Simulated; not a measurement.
## Geometry relaxation of WH4ClF (part 1 of 2)

The run: geometry relaxation of WH4ClF. Method and program: RHF/def2-SVP.

The input holds or restrains some coordinates. It belongs to a series of runs on one base structure; here: pulled along the bonds that form and break, towards end B.

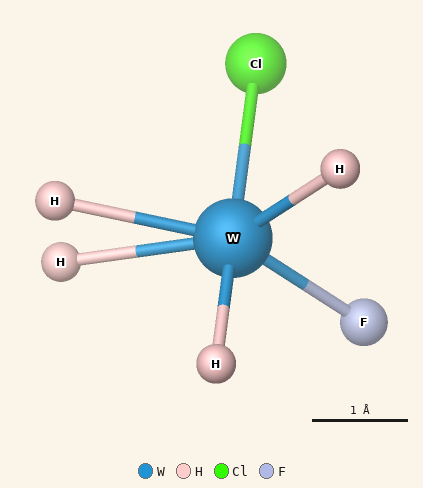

**Figure 1.** The input geometry (ball-and-stick view, seen at a tilt). Sticks mark near contacts. Bond lengths as drawn: Cl–W 2.39 Å, F–W 1.85 Å and H–W 1.72 to 1.92 Å.

## Results in brief

| quantity | value |
| --- | --- |
| outcome | converged under the restraints of the input |
| total energy | −17072.3148 eV |
| mean-field energy | −17072.3148 eV |
| largest force (length of the vector) at the end, held atoms and coordinates included | 1.548 eV/Å |
| hardware | 1 thread of Intel Xeon (Sapphire Rapids), 32 GiB of memory available, shared host |
| wall time | 40 s |
| peak memory | 0.19 GiB |

## The input
```yaml
crystal:
  periodic: [false, false, false]
  atoms:
    - { symbol: W, position_ang: [0.0, 0.0, 0.0] }
    - { symbol: H, position_ang: [0.9528, 0.0, 1.6669] }
    - { symbol: H, position_ang: [1.6669, 0.0, 0.9528] }
    - { symbol: Cl, position_ang: [0.0, 2.39, 0.0] }
    - { symbol: F, position_ang: [-1.85, 0.0, 0.0] }
    - { symbol: H, position_ang: [0.0, -1.72, 0.0] }
    - { symbol: H, position_ang: [0.0, 0.0, -1.72] }
basis:
  gaussian: { orbitals: def2-SVP }
hamiltonian:
  xc: hf
relax:
  f_tol: 0.15
  max_steps: 25
  restrain:
    - { distance: [1, 2], at: 0.66, k: 30.0 }
    - { distance: [0, 1], at: 2.92, k: 30.0 }
    - { distance: [0, 2], at: 2.92, k: 30.0 }
output:
  orbitals: {}
```

Launched with:
```bash
dft run input.yaml --threads 1 --pin off --max-ram 2048MiB --backend cpu --events-out ev --progress --plain --runs-dir out
```

## What the program printed
```
The last accepted step is kept in [file] (removed where the run ends without a failure and the disk answers)
Engine: dft, x86_64-unknown-linux-gnu
Functional definition: HF
  exchange = exact_x
  correlation = 0
884 factors; integrals over basis functions are off by at most 3.1e-4 eV
mean field evaluation 1: about -17065.3041 eV, gradient 3.7e1 eV
mean field evaluation 2: about -17065.5118 eV, gradient 3.7e1 eV
mean field evaluation 4: about -17068.9416 eV, gradient 3.8e0 eV
mean field evaluation 8: about -17069.0174 eV, gradient 5.3e-1 eV
mean field evaluation 16: about -17069.0479 eV, gradient 4.3e-3 eV
mean field evaluation 32: about -17068.8458 eV, gradient 7.3e-1 eV
mean field evaluation 64: about -17068.6882 eV, gradient 1.1e0 eV
mean field evaluation 96: about -17068.8072 eV, gradient 9.6e-1 eV
mean field evaluation 128: about -17068.9269 eV, gradient 1.0e0 eV
mean field evaluation 160: about -17046.8885 eV, gradient 4.1e1 eV
mean field evaluation 192: about -17068.0346 eV, gradient 1.3e0 eV
mean field evaluation 224: about -17067.8849 eV, gradient 2.7e-1 eV
mean field evaluation 256: about -17069.0478 eV, gradient 3.4e-2 eV
mean field -17069.04791637 eV, -627.2759411104 hartree, gradient 2.6e-5 eV, S^2 0.000000; 1 other end points of the search recorded, 0 dependent functions left out
the calculation of the forces begins
reference -17069.04791637 eV, -627.2759411104 hartree; 22, 22 occupied and 62, 62 virtual orbitals, 884 factors
relax step   1: F+E_penalty+E_count = -17069.04791637 eV  Δ(F+E_penalty+E_count) = +0.000e0 eV  max|allowed force component| = 5.264e0 eV/Å  E_restraint = 31.83660278 eV  max|allowed force component, restraints' pulls added| = 4.620e1 eV/Å  Δτ_max = 0.0000 Å  (301 SCF iters, accepted)
  distance H 1 - H 2 = 1.0099 Å
  distance W 0 - H 1 = 1.9200 Å
  distance W 0 - H 2 = 1.9200 Å
these checks for a lower state are left out or cut short: starts, cluster_reference, orbital_swaps, neighbouring_geometries, increment
884 factors; integrals over basis functions are off by at most 3.3e-4 eV
mean field evaluation 288: about -17069.9543 eV, gradient 2.2e-5 eV
mean field -17069.95429028 eV, -627.3092497373 hartree, gradient 2.1e-5 eV, S^2 0.000000; 0 other end points of the search recorded, 0 dependent functions left out
[... from here on the field's lines of each further geometry are left out, up to the last ...]
relax step   2: F+E_penalty+E_count = -17069.95429028 eV  Δ(F+E_penalty+E_count) = -9.064e-1 eV  max|allowed force component| = 3.180e0 eV/Å  E_restraint = 16.86437014 eV  max|allowed force component, restraints' pulls added| = 2.987e1 eV/Å  Δτ_max = 0.1950 Å  (85 SCF iters, accepted)
relax step   3: F+E_penalty+E_count = -17069.98377368 eV  Δ(F+E_penalty+E_count) = -2.948e-2 eV  max|allowed force component| = 7.131e0 eV/Å  E_restraint = 5.63856713 eV  max|allowed force component, restraints' pulls added| = 1.306e1 eV/Å  Δτ_max = 0.1950 Å  (88 SCF iters, accepted)
relax step   4: F+E_penalty+E_count = -17070.81708888 eV  Δ(F+E_penalty+E_count) = -8.333e-1 eV  max|allowed force component| = 2.820e0 eV/Å  E_restraint = 0.43647125 eV  max|allowed force component, restraints' pulls added| = 3.750e0 eV/Å  Δτ_max = 0.1936 Å  (100 SCF iters, accepted)
relax step   5: F+E_penalty+E_count = -17071.64261993 eV  Δ(F+E_penalty+E_count) = -8.255e-1 eV  max|allowed force component| = 1.505e0 eV/Å  E_restraint = 0.04034485 eV  max|allowed force component, restraints' pulls added| = 1.285e0 eV/Å  Δτ_max = 0.1943 Å  (79 SCF iters, accepted)
relax step   6: F+E_penalty+E_count = -17071.96977312 eV  Δ(F+E_penalty+E_count) = -3.272e-1 eV  max|allowed force component| = 1.285e0 eV/Å  E_restraint = 0.05493264 eV  max|allowed force component, restraints' pulls added| = 7.055e-1 eV/Å  Δτ_max = 0.1943 Å  (76 SCF iters, accepted)
relax step   7: F+E_penalty+E_count = -17072.12399705 eV  Δ(F+E_penalty+E_count) = -1.542e-1 eV  max|allowed force component| = 1.358e0 eV/Å  E_restraint = 0.04093493 eV  max|allowed force component, restraints' pulls added| = 4.515e-1 eV/Å  Δτ_max = 0.1949 Å  (75 SCF iters, accepted)
relax step   8: F+E_penalty+E_count = -17072.16171486 eV  Δ(F+E_penalty+E_count) = -3.772e-2 eV  max|allowed force component| = 9.313e-1 eV/Å  E_restraint = 0.05756884 eV  max|allowed force component, restraints' pulls added| = 6.834e-1 eV/Å  Δτ_max = 0.1472 Å  (78 SCF iters, accepted)
relax step   9: F+E_penalty+E_count = -17072.13990415 eV  Δ(F+E_penalty+E_count) = +2.181e-2 eV  max|allowed force component| = 1.517e0 eV/Å  E_restraint = 0.02985298 eV  max|allowed force component, restraints' pulls added| = 3.764e-1 eV/Å  Δτ_max = 0.0577 Å  (75 SCF iters, accepted)
relax step  10: F+E_penalty+E_count = -17072.16547287 eV  Δ(F+E_penalty+E_count) = -2.557e-2 eV  max|allowed force component| = 1.002e0 eV/Å  E_restraint = 0.22237761 eV  max|allowed force component, restraints' pulls added| = 3.243e0 eV/Å  Δτ_max = 0.1721 Å  (76 SCF iters, rejected (line search))
relax step  11: F+E_penalty+E_count = -17072.15948882 eV  Δ(F+E_penalty+E_count) = -1.958e-2 eV  max|allowed force component| = 1.155e0 eV/Å  E_restraint = 0.04178918 eV  max|allowed force component, restraints' pulls added| = 2.664e-1 eV/Å  Δτ_max = 0.0857 Å  (77 SCF iters, accepted)
relax step  12: F+E_penalty+E_count = -17072.17262713 eV  Δ(F+E_penalty+E_count) = -1.314e-2 eV  max|allowed force component| = 9.833e-1 eV/Å  E_restraint = 0.04405678 eV  max|allowed force component, restraints' pulls added| = 1.882e-1 eV/Å  Δτ_max = 0.1000 Å  (74 SCF iters, accepted)
relax step  13: F+E_penalty+E_count = -17072.18469429 eV  Δ(F+E_penalty+E_count) = -1.207e-2 eV  max|allowed force component| = 1.126e0 eV/Å  E_restraint = 0.04389696 eV  max|allowed force component, restraints' pulls added| = 1.765e-1 eV/Å  Δτ_max = 0.1500 Å  (76 SCF iters, accepted)
relax step  14: F+E_penalty+E_count = -17072.20994927 eV  Δ(F+E_penalty+E_count) = -2.525e-2 eV  max|allowed force component| = 9.598e-1 eV/Å  E_restraint = 0.05133362 eV  max|allowed force component, restraints' pulls added| = 4.862e-1 eV/Å  Δτ_max = 0.1838 Å  (79 SCF iters, accepted)
relax step  15: F+E_penalty+E_count = -17072.23299430 eV  Δ(F+E_penalty+E_count) = -2.305e-2 eV  max|allowed force component| = 9.943e-1 eV/Å  E_restraint = 0.05392044 eV  max|allowed force component, restraints' pulls added| = 6.223e-1 eV/Å  Δτ_max = 0.1963 Å  (75 SCF iters, accepted)
relax step  16: F+E_penalty+E_count = -17072.27742752 eV  Δ(F+E_penalty+E_count) = -4.443e-2 eV  max|allowed force component| = 1.147e0 eV/Å  E_restraint = 0.04452275 eV  max|allowed force component, restraints' pulls added| = 2.474e-1 eV/Å  Δτ_max = 0.2000 Å  (78 SCF iters, accepted)
relax step  17: F+E_penalty+E_count = -17072.28276761 eV  Δ(F+E_penalty+E_count) = -5.340e-3 eV  max|allowed force component| = 1.188e0 eV/Å  E_restraint = 0.04360432 eV  max|allowed force component, restraints' pulls added| = 2.110e-1 eV/Å  Δτ_max = 0.1293 Å  (77 SCF iters, accepted)
relax step  18: F+E_penalty+E_count = -17072.30705696 eV  Δ(F+E_penalty+E_count) = -2.429e-2 eV  max|allowed force component| = 1.048e0 eV/Å  E_restraint = 0.05501146 eV  max|allowed force component, restraints' pulls added| = 6.070e-1 eV/Å  Δτ_max = 0.1945 Å  (77 SCF iters, accepted)
relax step  19: F+E_penalty+E_count = -17072.30735648 eV  Δ(F+E_penalty+E_count) = -2.995e-4 eV  max|allowed force component| = 1.506e0 eV/Å  E_restraint = 0.03691911 eV  max|allowed force component, restraints' pulls added| = 2.201e-1 eV/Å  Δτ_max = 0.1096 Å  (75 SCF iters, accepted)
relax step  20: F+E_penalty+E_count = -17072.31251605 eV  Δ(F+E_penalty+E_count) = -5.160e-3 eV  max|allowed force component| = 1.470e0 eV/Å  E_restraint = 0.03897154 eV  max|allowed force component, restraints' pulls added| = 1.683e-1 eV/Å  Δτ_max = 0.1121 Å  (73 SCF iters, accepted)
the calculation of the forces begins
reference -17072.31479719 eV, -627.3959967661 hartree; 22, 22 occupied and 62, 62 virtual orbitals, 886 factors
relax step  21: F+E_penalty+E_count = -17072.31479719 eV  Δ(F+E_penalty+E_count) = -2.281e-3 eV  max|allowed force component| = 1.509e0 eV/Å  E_restraint = 0.03786092 eV  max|allowed force component, restraints' pulls added| = 2.988e-2 eV/Å  Δτ_max = 0.0534 Å  (73 SCF iters, accepted)
  distance H 1 - H 2 = 0.7092 Å
  distance W 0 - H 1 = 2.9252 Å
  distance W 0 - H 2 = 2.9289 Å
886 factors; integrals over basis functions are off by at most 7.4e-4 eV
mean field evaluation 480: about -17072.3129 eV, gradient 1.8e-1 eV
mean field evaluation 512: about -17065.9876 eV, gradient 4.1e0 eV
```

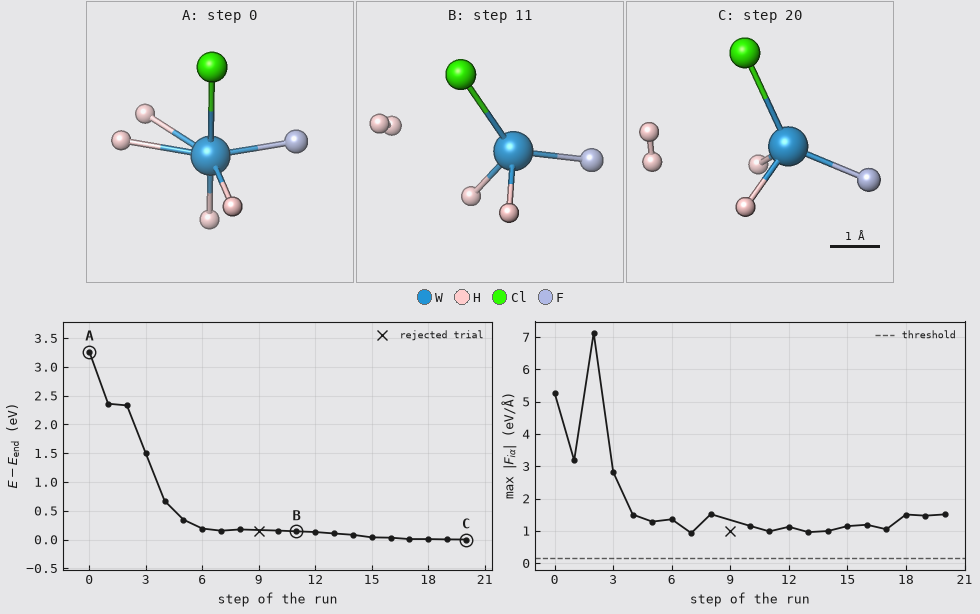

**Figure 2.** Frames of the restrained relaxation (ball-and-stick view, seen at a tilt) above the curves, on which the letters mark them (the first geometry is step 0 here and step 1 in the log).

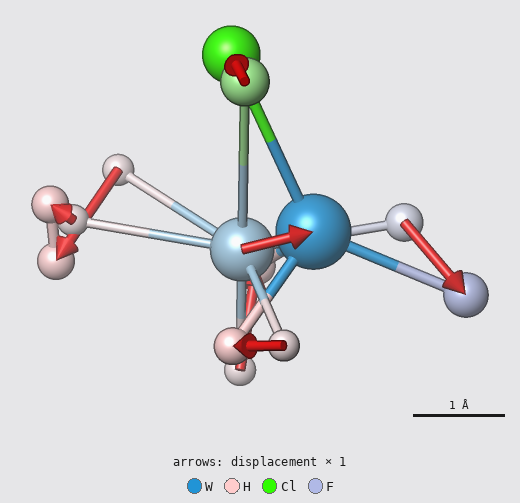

**Figure 3.** Start (faint) and end (solid) with the displacements as red arrows, at true length (ball-and-stick view, seen at a tilt). The two geometries are laid on each other by the best rigid fit. Over 20 geometry steps the energy falls by 3.267 eV. The largest force component goes from 5.3 to 1.5 eV/Å. The line search rejected the trial step at point 9 (counted from 0) and went back. The largest move after the best rigid fit is that of H2, 1.33 Å. Largest moves by element: H 1.33 Å, F 1.12 Å, W 0.82 Å, Cl 0.63 Å. Among the contacts that change: W1–H2 1.920 → 2.925 Å, H2–H3 1.010 → 0.709 Å, W1–Cl4 2.390 → 2.298 Å, W1–H6 1.720 → 1.672 Å. New bonds form: H2–H3 (1.01 → 0.71 Å). Bonds break: W1–H2 (1.92 → 2.93 Å), W1–H3 (1.92 → 2.93 Å). Among the angles that change: Cl4–W1–H6 180.0° → 111.5°, Cl4–W1–F5 90.0° → 135.9°, Cl4–W1–H7 90.0° → 106.9°. (Atoms are counted from 1 in the order of the input.)

```
mean field -17072.31479719 eV, -627.3959967661 hartree, gradient 2.1e-5 eV, S^2 0.000000; 1 other end points of the search recorded, 0 dependent functions left out
the calculation of the forces begins
reference -17072.31479719 eV, -627.3959967661 hartree; 22, 22 occupied and 62, 62 virtual orbitals, 886 factors
Total energy: -17072.31479719 eV, -627.3959967661 hartree
Atom 0 at    -0.748743     0.262718    -0.218135 Å, force    -0.395237     0.068316    -0.165352 eV/Å
Atom 1 at     1.870525    -0.443958     0.875960 Å, force     0.016036    -1.509438    -0.124833 eV/Å
Atom 2 at     1.931977     0.257321     0.961716 Å, force     0.376586     1.474196     0.286851 eV/Å
Atom 3 at     0.071864     2.314795     0.412472 Å, force    -0.004412    -0.021282     0.005185 eV/Å
Atom 4 at    -2.321458    -0.369327    -0.894886 Å, force     0.003782    -0.005824     0.003710 eV/Å
Atom 5 at    -0.450325    -0.901006     0.945202 Å, force    -0.005551     0.008820    -0.008814 eV/Å
Atom 6 at     0.415861    -0.450543    -1.182628 Å, force     0.008796    -0.014787     0.003254 eV/Å
Dipole moment:    -0.067451     0.114922     0.003675 e Å
```
